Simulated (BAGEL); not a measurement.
# SiNH3OF (SMILES N[Si](O)F): UHF/3-21G (density fitting with qzvpp-jkfit)

Aim: the vertical doublet–quartet gap of SiNH3OF at UHF/3-21G (density fitting with qzvpp-jkfit), from 2 runs. 

The results are computed with BAGEL 1.2.2.

6 further runs of the same task are left out: 2 that didn't finish, 4 set aside as unsound or not needed.

## 1. The system as given

The species is SiNH3OF (7 atoms), meant as a doublet with charge 0. SMILES: `N[Si](O)F`. The coordinates come from a PBE0-D4/def2-TZVP relaxation. This is one conformer, not always the lowest.

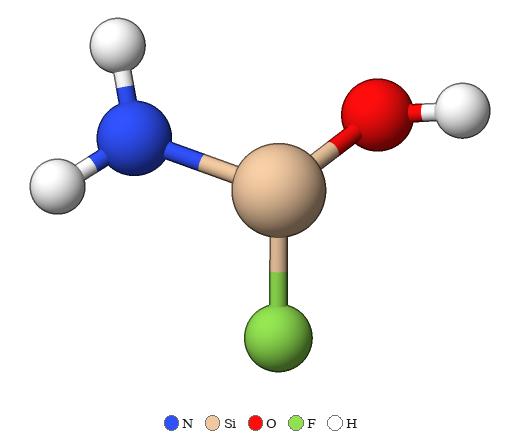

Viewed from a chosen angle; nitrogen blue, silicon light orange, oxygen red, fluorine green, hydrogen white.

## 2. The energy at UHF/3-21G (density fitting with qzvpp-jkfit)

Contents of calc.json:

```json
{ "bagel" : [

{
  "title" : "molecule",
  "basis" : "3-21g",
  "df_basis" : "qzvpp-jkfit",
  "angstrom" : "true",
  "geometry" : [
    { "atom" : "N", "xyz" : [      -0.466100,       1.085300,      -0.071800 ] },
    { "atom" : "Si", "xyz" : [       0.030000,      -0.446900,       0.480400 ] },
    { "atom" : "O", "xyz" : [       1.137400,      -0.972600,      -0.610500 ] },
    { "atom" : "F", "xyz" : [      -1.291300,      -1.355100,       0.497600 ] },
    { "atom" : "H", "xyz" : [       0.224000,       1.777900,      -0.314600 ] },
    { "atom" : "H", "xyz" : [      -1.310200,       1.502200,       0.286400 ] },
    { "atom" : "H", "xyz" : [       1.737400,      -1.658800,      -0.313200 ] }
  ]
},

{ "title" : "uhf", "nopen" : 1 },

{ "title" : "print", "file" : "orbitals.molden", "orbitals" : "true" }

]}
```

Command:

```
$ BAGEL_NUM_THREADS=1 BAGEL calc.json > calc.out
```

What it wrote:

```text
* using 1 threads per process

  ===============================================================
  ===============================================================

  *** Geometry ***

  { "atom" : "N", "xyz" : [     -0.880801,      2.050920,     -0.135682 ] },
  { "atom" : "Si", "xyz" : [      0.056692,     -0.844519,      0.907824 ] },
  { "atom" : "O", "xyz" : [      2.149374,     -1.837948,     -1.153678 ] },
  { "atom" : "F", "xyz" : [     -2.440203,     -2.560768,      0.940328 ] },
  { "atom" : "H", "xyz" : [      0.423299,      3.359744,     -0.594508 ] },
  { "atom" : "H", "xyz" : [     -2.475919,      2.838747,      0.541218 ] },
  { "atom" : "H", "xyz" : [      3.283210,     -3.134678,     -0.591862 ] },

  Number of auxiliary basis functions:      413

  Since a DF basis is specified, we compute 2- and 3-index integrals:
    o Being stored without compression. Storage requirement is 0.007 GB

  Number of basis functions:       46
  Number of electrons      :       41

    * METHOD: MOLECULE                             0.09

  *** Open-shell HF ***

  === Nuclear Repulsion ===
   176.1400777151

      * DIIS with orbital gradients will be used.

  === UHF iteration (3-21g) ===
      0       -516.51125018          0.07221822           0.04
      1       -516.67356759          0.03915964           0.04
      2       -516.71434164          0.02196490           0.04
      3       -516.73097840          0.00095534           0.03
      4       -516.73122069          0.00046634           0.03
      5       -516.73125909          0.00011689           0.03
      6       -516.73126718          0.00003180           0.03
      7       -516.73126820          0.00001350           0.03
      8       -516.73126841          0.00000771           0.03
      9       -516.73126846          0.00000234           0.04
     10       -516.73126846          0.00000107           0.04
     11       -516.73126847          0.00000051           0.04
     12       -516.73126847          0.00000025           0.04
     13       -516.73126847          0.00000009           0.04
     14       -516.73126847          0.00000005           0.04
     15       -516.73126847          0.00000003           0.04
     16       -516.73126847          0.00000001           0.04
     17       -516.73126847          0.00000001           0.04
    * SCF iteration converged.

    * S^2 (UHF) is 0.7555

    * Permanent dipole moment:
           (   -0.773240,    -0.529582,    -0.898649) a.u.

    * METHOD: UHF                                  0.76

    * METHOD: PRINT                                0.00

  ===============================================================
```

It took 1 s on 1 thread of Intel Xeon 6975P-C (Granite Rapids), shared host.

## 3. The quartet, same level

Contents of job.json:

```json
{ "bagel" : [

{
  "title" : "molecule",
  "basis" : "3-21g",
  "df_basis" : "qzvpp-jkfit",
  "angstrom" : true,
  "geometry" : [
    { "atom" : "N", "xyz" : [   -0.466100,    1.085300,   -0.071800 ] },
    { "atom" : "Si", "xyz" : [    0.030000,   -0.446900,    0.480400 ] },
    { "atom" : "O", "xyz" : [    1.137400,   -0.972600,   -0.610500 ] },
    { "atom" : "F", "xyz" : [   -1.291300,   -1.355100,    0.497600 ] },
    { "atom" : "H", "xyz" : [    0.224000,    1.777900,   -0.314600 ] },
    { "atom" : "H", "xyz" : [   -1.310200,    1.502200,    0.286400 ] },
    { "atom" : "H", "xyz" : [    1.737400,   -1.658800,   -0.313200 ] }
  ]
},
{ "title" : "uhf", "nopen" : 3 },
{ "title" : "print", "file" : "orbitals.molden", "orbitals" : true }

]}
```

Command:

```
$ BAGEL_NUM_THREADS=1 BAGEL job.json > job.out
```

What it wrote:

```text
* using 1 threads per process

  ===============================================================
  ===============================================================

  *** Geometry ***

  { "atom" : "N", "xyz" : [     -0.880801,      2.050920,     -0.135682 ] },
  { "atom" : "Si", "xyz" : [      0.056692,     -0.844519,      0.907824 ] },
  { "atom" : "O", "xyz" : [      2.149374,     -1.837948,     -1.153678 ] },
  { "atom" : "F", "xyz" : [     -2.440203,     -2.560768,      0.940328 ] },
  { "atom" : "H", "xyz" : [      0.423299,      3.359744,     -0.594508 ] },
  { "atom" : "H", "xyz" : [     -2.475919,      2.838747,      0.541218 ] },
  { "atom" : "H", "xyz" : [      3.283210,     -3.134678,     -0.591862 ] },

  Number of auxiliary basis functions:      413

  Since a DF basis is specified, we compute 2- and 3-index integrals:
    o Being stored without compression. Storage requirement is 0.007 GB

  Number of basis functions:       46
  Number of electrons      :       41

    * METHOD: MOLECULE                             0.11

  *** Open-shell HF ***

  === Nuclear Repulsion ===
   176.1400777151

      * DIIS with orbital gradients will be used.

  === UHF iteration (3-21g) ===
      0       -516.21925763          0.06299045           0.04
      1       -516.35983617          0.04351217           0.04
      2       -516.41242411          0.02787060           0.04
      3       -516.44335764          0.00222295           0.04
      4       -516.44782334          0.00145378           0.04
      5       -516.45035688          0.00090184           0.04
      6       -516.45193207          0.00057916           0.04
      7       -516.45283225          0.00030933           0.04
      8       -516.45305324          0.00017968           0.04
      9       -516.45314202          0.00012104           0.04
     10       -516.45319649          0.00007113           0.04
     11       -516.45321472          0.00004219           0.04
     12       -516.45322107          0.00002746           0.04
     13       -516.45322320          0.00002006           0.04
     14       -516.45322457          0.00001264           0.04
     15       -516.45322501          0.00000719           0.04
     16       -516.45322516          0.00000443           0.04
     17       -516.45322519          0.00000276           0.04
     18       -516.45322520          0.00000165           0.04
     19       -516.45322520          0.00000103           0.04
     20       -516.45322521          0.00000063           0.04
     21       -516.45322521          0.00000037           0.04
     22       -516.45322521          0.00000025           0.04
     23       -516.45322521          0.00000017           0.04
     24       -516.45322521          0.00000011           0.04
     25       -516.45322521          0.00000007           0.04
     26       -516.45322521          0.00000006           0.04
     27       -516.45322521          0.00000004           0.04
     28       -516.45322521          0.00000002           0.04
     29       -516.45322521          0.00000001           0.04
     30       -516.45322521          0.00000001           0.04
    * SCF iteration converged.

    * S^2 (UHF) is 3.7559

    * Permanent dipole moment:
           (   -0.850228,    -0.186816,    -0.540846) a.u.

    * METHOD: UHF                                  1.32

    * METHOD: PRINT                                0.00

  ===============================================================
```

Wall time 1.6 s (1 thread of Intel Xeon 6975P-C (Granite Rapids), shared host).

## 4. Outcome

At UHF/3-21G (density fitting with qzvpp-jkfit):

| quantity | value |
| --- | --- |
| doublet: total energy | -516.73127 Eh |
| doublet: dipole moment | 3.30 D |
| doublet: ⟨S²⟩ | 0.755 |
| quartet: total energy | -516.45323 Eh |
| quartet: dipole moment | 2.60 D |
| quartet: ⟨S²⟩ | 3.756 |
| vertical energy of the quartet above the doublet | 7.566 eV |

What this shows: At this shape the quartet lies 7.57 eV (730 kJ/mol) above the doublet.
